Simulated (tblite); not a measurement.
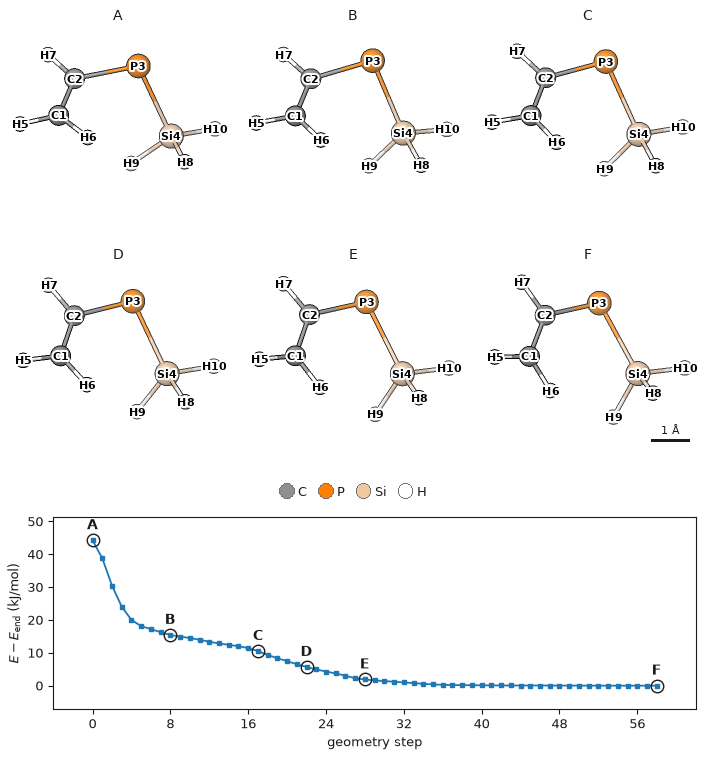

Frames of a relaxation of C$_{2}$H$_{6}$PSi (charge −1), marked on the history of the run. The picture is a ball-and-stick view, seen at a tilt.

Theory: GFN2-xTB geometry optimisation, gas phase in tblite. 

Q: Describe the path.

A: H6 moves most after the best rigid fit: 0.76 Å. By element the largest moves are H 0.76 Å, P 0.67 Å, C 0.15 Å, Si 0.11 Å. Near-neighbour distances that change, for instance: C1–H6 1.093 → 1.077 Å, Si4–H10 1.485 → 1.472 Å, P3–Si4 2.174 → 2.163 Å, C2–P3 1.775 → 1.767 Å. Among the angles between lasting bonds that change: P3–Si4–H8 105.4° → 118.0°, C1–C2–P3 122.9° → 131.3°, H8–Si4–H9 110.2° → 102.5°. Among other motions, groups turn about C2–P3 by about 55°, P3–Si4 by about 30°. After 58 geometry steps the energy has fallen by 44.3 kJ/mol. Cost: 0.2 s on 1 thread of Arm Neoverse V2 (shared host). From step 0 to 8: P3 moves most (0.19 Å), energy −28.8 kJ/mol. From step 8 to 17: H7 moves most (0.19 Å), energy −4.91 kJ/mol. From step 17 to 22: H6 moves most (0.23 Å), energy −4.86 kJ/mol. From step 22 to 28: H6 moves most (0.23 Å), energy −3.79 kJ/mol. From step 28 to 58: H6 moves most (0.18 Å), energy −1.89 kJ/mol.

```json
{"step": "0", "E − E(0), kJ/mol": "0.00"}
{"step": "1", "E − E(0), kJ/mol": "-5.46"}
{"step": "2", "E − E(0), kJ/mol": "-13.76"}
{"step": "3", "E − E(0), kJ/mol": "-20.20"}
{"step": "4", "E − E(0), kJ/mol": "-24.24"}
{"step": "5", "E − E(0), kJ/mol": "-26.12"}
{"step": "6", "E − E(0), kJ/mol": "-27.06"}
{"step": "7", "E − E(0), kJ/mol": "-27.96"}
{"step": "8", "E − E(0), kJ/mol": "-28.81"}
{"step": "9", "E − E(0), kJ/mol": "-29.32"}
{"step": "10", "E − E(0), kJ/mol": "-29.73"}
{"step": "13", "E − E(0), kJ/mol": "-31.41"}
{"step": "15", "E − E(0), kJ/mol": "-32.23"}
{"step": "18", "E − E(0), kJ/mol": "-34.88"}
{"step": "20", "E − E(0), kJ/mol": "-36.79"}
{"step": "23", "E − E(0), kJ/mol": "-39.31"}
{"step": "25", "E − E(0), kJ/mol": "-40.53"}
{"step": "28", "E − E(0), kJ/mol": "-42.37"}
{"step": "30", "E − E(0), kJ/mol": "-42.86"}
{"step": "33", "E − E(0), kJ/mol": "-43.46"}
{"step": "35", "E − E(0), kJ/mol": "-43.85"}
{"step": "38", "E − E(0), kJ/mol": "-44.09"}
{"step": "40", "E − E(0), kJ/mol": "-44.14"}
{"step": "43", "E − E(0), kJ/mol": "-44.19"}
{"step": "45", "E − E(0), kJ/mol": "-44.20"}
{"step": "48", "E − E(0), kJ/mol": "-44.22"}
{"step": "50", "E − E(0), kJ/mol": "-44.23"}
{"step": "53", "E − E(0), kJ/mol": "-44.25"}
{"step": "55", "E − E(0), kJ/mol": "-44.26"}
{"step": "58", "E − E(0), kJ/mol": "-44.26"}
```
